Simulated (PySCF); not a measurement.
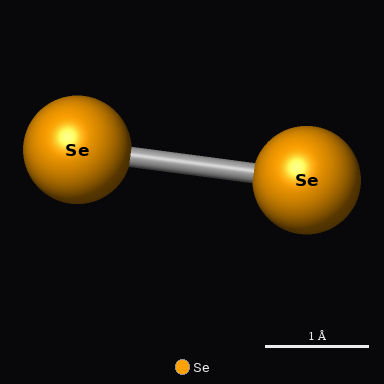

A diatomic species, drawn at its MP2/STO-3G (UHF) bond length. The species has charge +1 and is a spin doublet. Singly occupied orbitals: π↑. Program: PySCF 2.14.0; non-relativistic.

Give the equilibrium distance and the harmonic wavenumber with CCSD(T)/3-21G (UHF); CCSD/STO-3G (UHF); HF/3-21G (UHF); HF/STO-3G (UHF); LC-wPBE/3-21G (UKS); MP2/STO-3G (UHF); SCS-MP2/3-21G (UHF).

The species is Se2(+).

```json
{"level": "CCSD(T)/3-21G (UHF)", "r_e (Å)": "2.322", "ω_e (cm⁻¹)": "294"}
{"level": "CCSD/STO-3G (UHF)", "r_e (Å)": "2.204", "ω_e (cm⁻¹)": "416"}
{"level": "HF/3-21G (UHF)", "r_e (Å)": "2.175", "ω_e (cm⁻¹)": "407"}
{"level": "HF/STO-3G (UHF)", "r_e (Å)": "2.105", "ω_e (cm⁻¹)": "527"}
{"level": "LC-wPBE/3-21G (UKS)", "r_e (Å)": "2.161", "ω_e (cm⁻¹)": "412"}
{"level": "MP2/STO-3G (UHF)", "r_e (Å)": "2.265", "ω_e (cm⁻¹)": "325"}
{"level": "SCS-MP2/3-21G (UHF)", "r_e (Å)": "2.402", "ω_e (cm⁻¹)": "227"}
```

The run warned: fragment energies failed.
